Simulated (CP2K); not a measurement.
**CH6BSb (SMILES C[BH][SbH2]) at PM3**

Aim: the vertical electron affinity of CH6BSb at PM3, from 2 runs. 

The calculation is run with CP2K 2026.2.

7 further runs of the same task are left out: 2 that didn't finish, 5 set aside as unsound or not needed. Runs told in other sessions of the task aren't counted.

## (1) The system as given

CH6BSb: 9 atoms, total charge 0, spin state singlet. As SMILES, `C[BH][SbH2]`. Geometry: relaxed at PBE0-D4/def2-TZVP. This is one conformer, not always the lowest.

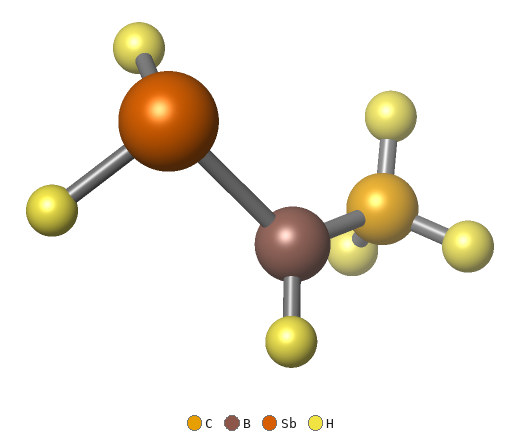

The structure, seen from a chosen angle (carbon amber, boron brown, antimony orange, hydrogen yellow).

## (2) A single-point energy at PM3

molecule.pdb

```
HETATM    1 C    MOL A   1      -0.696   0.977  -0.600  1.00  0.00           C
HETATM    2 B    MOL A   1       0.386  -0.132  -0.547  1.00  0.00           B
HETATM    3 Sb   MOL A   1       1.415  -0.767   1.324  1.00  0.00          SB
HETATM    4 H    MOL A   1      -1.638   0.449  -0.824  1.00  0.00           H
HETATM    5 H    MOL A   1      -0.552   1.663  -1.442  1.00  0.00           H
HETATM    6 H    MOL A   1      -0.857   1.545   0.316  1.00  0.00           H
HETATM    7 H    MOL A   1       0.753  -0.654  -1.562  1.00  0.00           H
HETATM    8 H    MOL A   1       1.258  -2.435   1.019  1.00  0.00           H
HETATM    9 H    MOL A   1       0.019  -0.692   2.299  1.00  0.00           H
END
```

run.inp

```
&global
    project run
    run_type ENERGY
    print_level MEDIUM
&end global

&force_eval
    method Quickstep
    &dft
        charge 0
        multiplicity 1
        &qs
            method PM3
            eps_default 1.0E-10
            &se
                &coulomb
                    cutoff [angstrom] 50
                    rc_range [angstrom] 0
                &end coulomb
                &exchange
                    cutoff [angstrom] 50
                    rc_range [angstrom] 0
                &end exchange
            &end se
        &end qs
        &poisson
            periodic NONE
            poisson_solver ANALYTIC
        &end poisson
        &scf
            scf_guess ATOMIC
            eps_scf 1.0E-07
            max_scf 80
            added_mos 2
            &diagonalization
                algorithm STANDARD
            &end diagonalization
            &mixing
                method DIRECT_P_MIXING
                alpha 0.4
            &end mixing
        &end scf
        &print
            &moments
                periodic F
                reference COM
                max_moment 1
            &end moments
            &mo ON
                energies T
                occupation_numbers T
                ndigits 6
                &each
                    qs_scf 0
                &end each
                add_last NUMERIC
            &end mo
            &hirshfeld OFF
            &end hirshfeld
        &end print
    &end dft
    &subsys
        &cell
            abc [angstrom] 13.1 14.1 13.9
            periodic NONE
        &end cell
        &topology
            coord_file_name molecule.pdb
            coord_file_format PDB
            conn_file_format OFF
            &center_coordinates
            &end center_coordinates
        &end topology
    &end subsys
&end force_eval
```

Started as:

```sh
OMP_NUM_THREADS=1 cp2k.psmp -i run.inp -o run.out
```

The program printed:

```text
CP2K| version string:                                       CP2K version 2026.2
[...]
 GLOBAL| Method name                                                        CP2K
[...]
 GLOBAL| Run type                                                         ENERGY
[...]
                             - Atoms:                                          9
[...]
                             - Spherical basis functions:                     18
[...]
 Number of electrons:                                                         18
[...]
     1 P_Mix/Diag. 0.40E+00    0.0     0.93243013       -10.7054813858 -1.07E+01
[...]
    28 DIIS/Diag.  0.68E-07    0.0     0.00000009       -15.3731215195 -5.68E-14
  *** SCF run converged in    28 steps ***
  Core-core repulsion energy [eV]:                            735.94947695955432
  Core Hamiltonian energy [eV]:                              -578.55347848501742
  Two-electron integral energy [eV]:                        -1151.43981843169377
  Electronic energy [eV]:                                   -1154.27338770086430
  Total energy [eV]:                                         -418.32391074130999
  Atomic reference energy [eV]:                               420.30971411662205
  Heat of formation [kcal/mol]:                                45.79371734935803
[...]
 SE_DIPOLE| Moment [Debye]          1.75311425      -0.15318735       1.15812884
 SE_DIPOLE| Derivative [a.u.]       0.00000000       0.00000000       0.00000000
 ENERGY| Total FORCE_EVAL ( QS ) energy [hartree]            -15.373121519526073
[...]
```

Run time: 0.24 s. Hardware: 1 thread of Arm Neoverse V2, shared host.

## (3) The doublet anion at the same level

molecule.pdb is that of step 2.

gas.inp

```
&GLOBAL
  PROJECT_NAME gas
  RUN_TYPE ENERGY
  PRINT_LEVEL MEDIUM
&END GLOBAL
&FORCE_EVAL
  METHOD Quickstep
  &DFT
    CHARGE -1
    MULTIPLICITY 2
    UNRESTRICTED_KOHN_SHAM T
    &QS
      METHOD PM3
      EPS_DEFAULT 1.0E-10
      &SE
        &COULOMB
          CUTOFF [angstrom] 50
          RC_RANGE [angstrom] 0
        &END COULOMB
        &EXCHANGE
          CUTOFF [angstrom] 50
          RC_RANGE [angstrom] 0
        &END EXCHANGE
      &END SE
    &END QS
    &POISSON
      PERIODIC NONE
      POISSON_SOLVER ANALYTIC
    &END POISSON
    &SCF
      SCF_GUESS ATOMIC
      EPS_SCF 1.0E-07
      MAX_SCF 40
      &OT
        MINIMIZER CG
        PRECONDITIONER FULL_SINGLE_INVERSE
      &END OT
      &OUTER_SCF
        EPS_SCF 1.0E-07
        MAX_SCF 10
      &END OUTER_SCF
    &END SCF
    &PRINT
      &MOMENTS
        PERIODIC F
        REFERENCE COM
        MAX_MOMENT 1
      &END MOMENTS
      &MO_CUBES
        NLUMO 3
        NHOMO -1
        WRITE_CUBE F
      &END MO_CUBES
      &HIRSHFELD OFF
      &END HIRSHFELD
    &END PRINT
  &END DFT
  &SUBSYS
    &CELL
      ABC 13.1 14.1 13.9
      PERIODIC NONE
    &END CELL
    &TOPOLOGY
      COORD_FILE_NAME molecule.pdb
      COORD_FILE_FORMAT PDB
      CONN_FILE_FORMAT OFF
      &CENTER_COORDINATES
      &END CENTER_COORDINATES
    &END TOPOLOGY
  &END SUBSYS
&END FORCE_EVAL
```

Started as:

```sh
OMP_NUM_THREADS=1 cp2k.psmp gas.inp > gas.out
```

The program printed:

```text
CP2K| version string:                                       CP2K version 2026.2
[...]
 GLOBAL| Method name                                                        CP2K
[...]
 GLOBAL| Run type                                                         ENERGY
[...]
                             - Atoms:                                          9
[...]
                             - Spherical basis functions:                     18
[...]
 Number of electrons:                                                         10
[...]
     1 OT CG       0.80E-01    0.0     0.17857983       -11.9637265870 -1.20E+01
[...]
    18 OT CG       0.51E+00    0.0     0.00000007       -15.4049119867 -1.13E-12
  *** SCF run converged in    18 steps ***
  Core-core repulsion energy [eV]:                            735.94947695955432
  Core Hamiltonian energy [eV]:                              -597.85688579600219
  Two-electron integral energy [eV]:                        -1114.56312902014065
  Electronic energy [eV]:                                   -1155.13845030607240
  Total energy [eV]:                                         -419.18897334651814
  Atomic reference energy [eV]:                               420.30971411662205
  Heat of formation [kcal/mol]:                                25.84489818382628
[...]
 SE_DIPOLE| Moment [Debye]         -0.49428027       0.96993192      -3.00401358
 SE_DIPOLE| Derivative [a.u.]       0.00000000       0.00000000       0.00000000
 *** WARNING in qs_scf_post_se.F:140 :: Printing of MO cube files not ***
 *** implemented for Semi-Empirical method.                           ***
 ENERGY| Total FORCE_EVAL ( QS ) energy [hartree]            -15.404911986698501
[...]
```

Run time: 1.6 s. Hardware: 1 thread of Arm Neoverse V2, shared host.

## (4) Summary of results

At PM3:

| quantity | value |
| --- | --- |
| singlet CH6BSb: total energy | -15.37312 Eh |
| singlet CH6BSb: dipole moment | 2.11 D |
| singlet CH6BSb: HOMO energy | -9.57 eV |
| singlet CH6BSb: LUMO energy | -0.44 eV |
| singlet CH6BSb: HOMO–LUMO gap | 9.13 eV |
| singlet CH6BSb: heat of formation | 45.8 kcal/mol |
| doublet anion: total energy | -15.40491 Eh |
| doublet anion: heat of formation | 25.8 kcal/mol |
| vertical electron affinity (to the doublet anion) | 0.865 eV |

**Reading.** At fixed nuclei the extra electron is bound by 0.87 eV (19.9 kcal/mol). A minimal valence basis can't be trusted even for the sign of an electron affinity.
